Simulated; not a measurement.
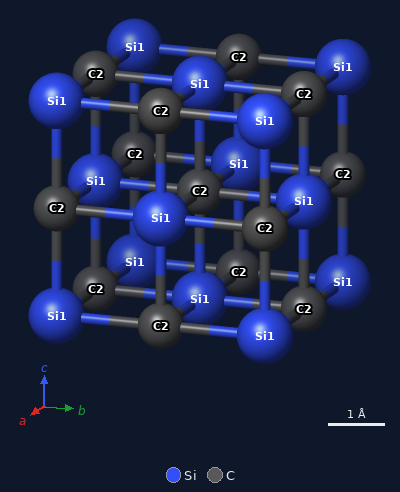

Fig. 1: The input geometry (ball-and-stick view of the cell 4 times as large as that of the calculation, set on its symmetry axes, seen slightly off an axis; atoms are numbered from 1 in the order of the input). Near neighbours in the crystal (not all of them lie inside the picture): Si has 6 C at 2.00 Å; C has 6 Si at 2.00 Å.

Run report: SiC, single-point calculation

The run: single-point calculation of SiC (Fm-3m, 2 atoms in the cell). Method and program: DFT PBE0, scalar-relativistic, plane waves, PAW, no spin polarisation.

It belongs to a series of runs on one base structure; here: volume × 1.000 of the coarse rest volume. Figures and captions count atoms from 1; the log counts them from 0 in places.

Input
```yaml
crystal:
  lattice:
    - [0.0, 2.0018, 2.0018]
    - [2.0018, 0.0, 2.0018]
    - [2.0018, 2.0018, 0.0]
  atoms:
    - { symbol: Si, position: [0.0, 0.0, 0.0] }
    - { symbol: C, position: [0.5, 0.5, 0.5] }
basis:
  ecutwfc: 420
kpoints:
  mp_grid: { grid: [8, 8, 8] }
hamiltonian:
  xc: pbe0
scf:
  occupations: { method: gaussian, width: 0.02 }
output:
  forces: true
  stress: true
  eigenvalues: true
```

Machine: 4 threads of Intel Xeon (Granite Rapids), 176 GiB of memory available, shared host.

Launch command:
```bash
dft run input.yaml --threads 4 --pin off --max-ram 12288MiB --backend cpu --events-out ev --progress --plain --runs-dir out
```

What the program printed
```
Warning: output.stress: scf.convergence.dr2_threshold = 1e-7 eV (the SCF's general default) is looser than the 2e-10 eV advised for a printed stress (1e-10 eV for each atom of the cell: 2). What an SCF threshold leaves in a stress goes as its square root, and in the free energy as the threshold itself, and one threshold admits the most on a small cell: of the crystals measured, under no hybrid functional and no lock of the moments, on runs that ended without the residual-converged pass, on stresses that held no estimate of that error, the worst erred by over 100 MPa in a component at 1e-7 eV an atom and by under 5 at 1e-10. Set scf.convergence.dr2_threshold to 2e-10 eV or tighter. The threshold is an SCF's pass mark: one that does not reach it within its budget of iterations ends unconverged, or closes short of it on a stop that the run arms, and scf.convergence.dr2_threshold's page says what that costs each kind of run
Warning: output.stress: scf.exx.energy_threshold = 1e-6 eV is looser than the 2e-8 eV advised for a stress under a hybrid functional (1e-8 eV for each atom of the cell: 2). Every SCF of the exchange loop can meet its threshold on dr2 while the loop round them stops early: no threshold on dr2 bounds what that leaves in the stress. Set scf.exx.energy_threshold to 2e-8 eV or tighter. The threshold is the loop's pass mark: a loop that does not reach it within its budget of cycles ends unconverged, and scf.exx.energy_threshold's page has the law
Engine: dft, x86_64-unknown-linux-gnu
Pseudopotentials: kind: paw
Pseudopotential: Si, paw, valence charge 4, recommended cutoff 420 eV (normal), Si.paw
Pseudopotential: C, paw, valence charge 4, recommended cutoff 420 eV (normal), C.paw
Functional definition: PBE0
  parameter a = 0.25
  parameter kappa = 0.804
  parameter beta = 0.06672455060314922
  exchange = (1 - a)*pbe_x(kappa = kappa, mu = beta*pi^2/3) + a*exact_x
  correlation = pbe_c(beta = beta)
Crystal: 2 atoms, lattice volume = 16.043 Å³
Basis set: ecut = 420 eV, 331 PW (Γ), exchange–correlation on 40×40×40 points (8 copies of the dense FFT grid, shifted against one another)
Bands: 8, of which v1, the nominal top of the filled ones, is band 4 counted from 1 (3 counted from 0)
Symmetry: 48 space group operations
Space group: Fm-3m (ITA 225), of the structure as read, at distance tolerance 2.5e-5 Å
k-points: 29 of 512
Non-local potential: Si, projectors of the file, l = 0: 2, l = 1: 2, l = 2: 2
Non-local potential: C, projectors of the file, l = 0: 2, l = 1: 2, l = 2: 1
PAW form: soft (Blöchl's): semilocal exchange-correlation on the pseudo side does not see the compensation charge
PAW frozen core: Si, regenerated for the run's functional, and the local potential with it (the file was generated under x = pbe(κ = 0.804, μ = 0.2195149727645171), c = pbe(β = 0.06672455060314922))
PAW frozen core: C, regenerated for the run's functional, and the local potential with it (the file was generated under x = pbe(κ = 0.804, μ = 0.2195149727645171), c = pbe(β = 0.06672455060314922))
PAW one-centre angular grid: Si, 110 points (default); XC on 64 Gauss nodes
PAW one-centre angular grid: C, 110 points (default); XC on 64 Gauss nodes
Initial density: superposition of atomic densities (neutral atoms: chi_scale 0, normalization atom), corrected by the library's trained network
Initial wavefunctions: pseudopotential atomic-orbital guess
Functional: x = pbe(κ = 0.804, μ = 0.2195149727645171), c = pbe(β = 0.06672455060314922), warm-up for x = 0.75 pbe(κ = 0.804, μ = 0.2195149727645171) + 0.25 exact, c = pbe(β = 0.06672455060314922)
SCF iter   1: F=—  HF=-885.667466 eV  |F-HF|=—  |Δ(HF+E_count)|=         —  Δρ=1.09e-2  dr2=2.12e-2  ethr=1.77e-3  ⟨swp⟩=6.2  Hψ=1072  notcnv=0
preconditioner: auto → none  [insulator: Δε(μ)=0.185 eV  Ē_g=15.472 eV  σ=0.020 eV  W_gap=0.75  n_scr=0 (ndim 8)  ℏωp=26.2 eV  f_vac=0.000  D(μ)=1.06/eV (n_scr^D=14)]
iter 2 solved again at ethr=7.14e-6 eV; its pass at ethr=2.65e-4 eV (dr2=5.72e-4 eV) is discarded
SCF iter   2: F=—  HF=-885.660632 eV  |F-HF|=—  |Δ(HF+E_count)|=   6.83e-3  Δρ=2.38e-3  dr2=5.74e-4  ethr=7.14e-6  ⟨swp⟩=2.4  Hψ=1051  notcnv=0  defer=4
SCF iter   3: F=—  HF=-885.660541 eV  |F-HF|=—  |Δ(HF+E_count)|=   9.10e-5  Δρ=8.34e-4  dr2=4.07e-5  ethr=7.14e-6  ⟨swp⟩=2.7  Hψ=427  notcnv=0
SCF iter   4: F=—  HF=-885.660577 eV  |F-HF|=—  |Δ(HF+E_count)|=   3.60e-5  Δρ=3.68e-5  dr2=1.01e-7  ethr=5.09e-7  ⟨swp⟩=2.0  Hψ=758  notcnv=0
SCF iter   5: F=—  HF=-885.660577 eV  |F-HF|=—  |Δ(HF+E_count)|=   1.21e-7  Δρ=6.26e-6  dr2=2.36e-9  ethr=1.26e-9  ⟨swp⟩=3.2  Hψ=423  notcnv=0
SCF iter   6: F=-885.660577 eV  HF=-885.660577 eV  |F-HF|=1.77e-11  |Δ(HF+E_count)|=   1.94e-9  Δρ=4.94e-7  dr2=2.99e-11  ethr=2.95e-11  ⟨swp⟩=3.0  Hψ=407  notcnv=0
SCF 1 converged in 6 iterations: F = -885.660577 eV  dr2 = 2.99e-11
  greatest PAW one-centre occupation: 0.646 electrons in one spin orbital (limit 2), on the C atom at site 1 (counted from 0), in its partial waves of l = 0
Initial density: handed on by an earlier stage of this run
Initial wavefunctions: those handed on with the density
Functional: x = 0.75 pbe(κ = 0.804, μ = 0.2195149727645171) + 0.25 exact, c = pbe(β = 0.06672455060314922)
Frozen-core exchange: fock
iter 1 solved again at ethr=8.37e-5 eV; its pass at ethr=1.00e-1 eV (dr2=6.70e-3 eV) is discarded
SCF iter   1: F=—  HF=-886.451710 eV  |F-HF|=—  |Δ(HF+E_count)|=         —  Δρ=7.07e-3  dr2=7.33e-3  ethr=8.37e-5  ⟨swp⟩=4.4  Hψ=1127  notcnv=0
preconditioner: auto → none  [insulator: Δε(μ)=0.103 eV  Ē_g=18.243 eV  σ=0.020 eV  W_gap=1.00  n_scr=0 (ndim 8)  ℏωp=26.2 eV  f_vac=0.000  D(μ)=0.00/eV (n_scr^D=0)]
SCF iter   2: F=—  HF=-886.448723 eV  |F-HF|=—  |Δ(HF+E_count)|=   2.99e-3  Δρ=3.23e-3  dr2=1.18e-3  ethr=7.98e-5  ⟨swp⟩=2.4  Hψ=479  notcnv=0  defer=2
SCF iter   3: F=—  HF=-886.448249 eV  |F-HF|=—  |Δ(HF+E_count)|=   4.75e-4  Δρ=5.86e-4  dr2=2.96e-4  ethr=1.12e-5  ⟨swp⟩=2.2  Hψ=466  notcnv=0
SCF iter   4: F=—  HF=-886.448231 eV  |F-HF|=—  |Δ(HF+E_count)|=   1.77e-5  Δρ=9.36e-5  dr2=1.83e-4  ethr=6.18e-7  ⟨swp⟩=2.8  Hψ=396  notcnv=0
SCF iter   5: F=-886.448231 eV  HF=-886.448231 eV  |F-HF|=1.34e-8  |Δ(HF+E_count)|=   7.98e-8  Δρ=1.95e-5  dr2=4.12e-8  ethr=8.65e-9  ⟨swp⟩=3.1  Hψ=448  notcnv=0
SCF 2 converged in 5 iterations: F = -886.448231 eV  dr2 = 4.12e-8
  greatest PAW one-centre occupation: 0.647 electrons in one spin orbital (limit 2), on the C atom at site 1 (counted from 0), in its partial waves of l = 0
hybrid outer 1: dexx = +5.589e-3 eV, tail = 3.14e-2 eV
Frozen-core exchange: fock
SCF iter   1: F=—  HF=-886.455162 eV  |F-HF|=—  |Δ(HF+E_count)|=         —  Δρ=9.92e-4  dr2=2.00e-4  ethr=1.96e-3  ⟨swp⟩=2.0  Hψ=464  notcnv=0
preconditioner: auto → none  [insulator: Δε(μ)=0.556 eV  Ē_g=18.239 eV  σ=0.020 eV  W_gap=1.00  n_scr=0 (ndim 8)  ℏωp=26.2 eV  f_vac=0.000  D(μ)=0.00/eV (n_scr^D=0)]
SCF iter   2: F=—  HF=-886.455094 eV  |F-HF|=—  |Δ(HF+E_count)|=   6.82e-5  Δρ=1.10e-4  dr2=1.58e-5  ethr=2.20e-6  ⟨swp⟩=3.3  Hψ=528  notcnv=0
SCF iter   3: F=-886.455243 eV  HF=-886.455246 eV  |F-HF|=3.42e-6  |Δ(HF+E_count)|=   1.52e-4  Δρ=1.55e-4  dr2=4.85e-6  ethr=6.40e-9  ⟨swp⟩=4.0  Hψ=664  notcnv=0
SCF 3 stopped early in 3 iterations: F = -886.455243 eV  dr2 = 4.85e-6
hybrid outer 2: dexx = +1.649e-4 eV, tail = 5.07e-5 eV, Δε = 4.69e-1 eV (about 2.94e-2 eV left of the loop's levels)
Frozen-core exchange: fock
SCF iter   1: F=—  HF=-886.455188 eV  |F-HF|=—  |Δ(HF+E_count)|=         —  Δρ=4.97e-5  dr2=2.63e-6  ethr=6.25e-7  ⟨swp⟩=3.3  Hψ=522  notcnv=0
preconditioner: auto → none  [insulator: Δε(μ)=0.635 eV  Ē_g=18.237 eV  σ=0.020 eV  W_gap=1.00  n_scr=0 (ndim 8)  ℏωp=26.2 eV  f_vac=0.000  D(μ)=0.00/eV (n_scr^D=0)]
SCF iter   2: F=—  HF=-886.455188 eV  |F-HF|=—  |Δ(HF+E_count)|=   1.65e-7  Δρ=4.17e-6  dr2=2.21e-6  ethr=5.71e-9  ⟨swp⟩=3.0  Hψ=417  notcnv=0
SCF iter   3: F=—  HF=-886.455245 eV  |F-HF|=—  |Δ(HF+E_count)|=   5.79e-5  Δρ=2.07e-5  dr2=8.46e-8  ethr=1.54e-11  ⟨swp⟩=4.6  Hψ=793  notcnv=0  defer=1
SCF iter   4: F=-886.455245 eV  HF=-886.455245 eV  |F-HF|=3.43e-11  |Δ(HF+E_count)|=   2.92e-8  Δρ=5.27e-7  dr2=7.24e-9  ethr=1.54e-11  ⟨swp⟩=4.0  Hψ=561  notcnv=0
SCF 4 converged in 4 iterations: F = -886.455245 eV  dr2 = 7.24e-9
  Residual-converged pass: ⟨swp⟩=2.0  Hψ=331  notcnv=0  max |occ|·‖R‖ = 2.4e-6 eV (tolerance 2.4e-6 eV)  dr2=7.24e-9  dr2_onsite=3.43e-12  max |Δocc| = 2.8e-119
```

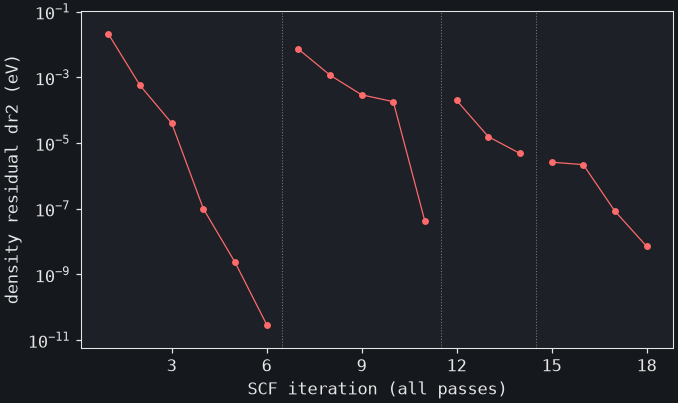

Fig. 2: Convergence of the self-consistent field: density residual dr2 against the SCF iteration. The run starts with a semilocal functional; after that each stretch between dotted lines is one SCF of the hybrid functional between two exact rebuilds of the exchange operator by the outer loop. Early passes are stopped at a loose threshold. The passes take 6, 5, 3 and 4 iterations.

```
hybrid outer 3: dexx = +1.375e-7 eV, tail = 4.05e-8 eV, Δε = 1.46e-3 eV (about 1.24e-4 eV left of the loop's levels)
hybrid SCF converged: 3 outer / 12 inner (+6 warm-up), last move |dexx| = 1.38e-7 eV, tail = 4.05e-8 eV
Stability not checked: this state was not tested for a lower state beside it, because the functional holds exact exchange (a hybrid, or Hartree-Fock), whose exchange loop this test does not read (fock_operator; see scf.lower_state_search)
Free energy (F): -886.455246 eV
Frozen-core exchange: fock
Harris-Foulkes:  -886.455246 eV  (|F-HF|=3.43e-11)
Internal energy: -886.455246 eV  (E = F + TS)
E sigma→0 (E₀):  -886.455246 eV
Fermi energy:    14.264341 eV
--- Per-component energies (eV) ---
  E_band       = 45.655529
  E_kinetic    = 141.905800
  E_local      = -49.674580  (includes V_loc(G=0)·N_el)
  E_nonlocal   = 48.093591
  E_hartree    = 19.553596
  E_xc         = -83.256356
  E_vxc        = -87.011285  (∫ρ·V_xc dr)
  E_exx        = -18.743949  (= α·E_x^exact, valence–valence)
  E_paw        = -617.704829  (= ΣΔE_a)
  E_vpaw       = -9.277188  (= ΣTr[D̂ρ^β])
  E_aug_tail   = 0.000010  (compensation charges beyond the density's cutoff)
  E_ewald      = -326.554723
  E_core_change = -0.073806  (= ΣΔE_core)
  E_smearing   = -0.000000  (= −TS)
  E_closure    = 0.000000  (closes the sum)
  Σ components = -886.455246   (vs F -886.455246, Δ=0.00e0)
--- Forces (eV/Å), atoms counted from 1 ---
  atom   1  Si    -0.00000000     0.00000000     0.00000000
  atom   2  C      0.00000000    -0.00000000     0.00000000
  max |Σ_I F_I| component: 4.37e-30 eV/Å
--- Stress (GPa, compression-positive) ---
        0.020701      -0.000000      -0.000000
       -0.000000       0.020701       0.000000
       -0.000000       0.000000       0.020701
  P = ⅓ Tr σ = 0.0207 GPa (0.207 kbar)
--- Band table (eV; the first three rows and the last of 29) ---
  k-point 0: bands = ["-6.9095", "13.8821", "13.8821", "13.8821", "24.1822", "24.6806", "24.6806", "24.6806"]
  k-point 1: bands = ["-6.4875", "11.7694", "13.6287", "13.6287", "23.6292", "25.1583", "25.1583", "25.5895"]
  k-point 2: bands = ["-5.2334", "7.6949", "13.1435", "13.1435", "22.5604", "23.3153", "23.3153", "27.3267"]
  k-point 28: bands = ["1.5644", "4.8923", "4.8923", "6.0422", "20.6440", "24.2377", "25.8469", "25.8469"]
```

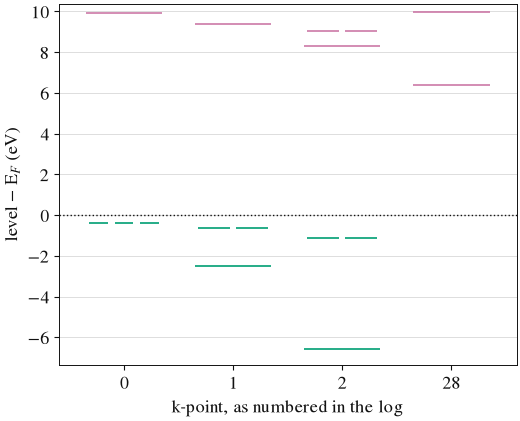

Fig. 3: Kohn–Sham levels near the Fermi level (dotted) at the few k-points that the log prints; levels within 0.02 eV of each other stand side by side. Among these points the highest filled and lowest empty levels are 6.76 eV apart; the gap on the full mesh, 0.63 eV, has an edge at a point that isn't printed.

Key numbers

```json
{"quantity": "outcome", "value": "converged"}
{"quantity": "space group (tolerance 0.01 Å)", "value": "Fm-3m (225)"}
{"quantity": "electrons treated", "value": "8"}
{"quantity": "free energy", "value": "−886.4552 eV"}
{"quantity": "Fermi energy", "value": "14.264 eV"}
{"quantity": "gap on the k-point mesh", "value": "0.63 eV"}
{"quantity": "pressure", "value": "0.02 GPa"}
{"quantity": "largest force (length of the vector)", "value": "under 0.001 eV/Å"}
{"quantity": "wall time", "value": "6.6 s (CPU time 21 s)"}
{"quantity": "peak memory", "value": "0.86 GiB"}
```

Notes

The program warns: the exchange loop's threshold is looser than advised for the stress; the SCF threshold is looser than advised for the printed stress.
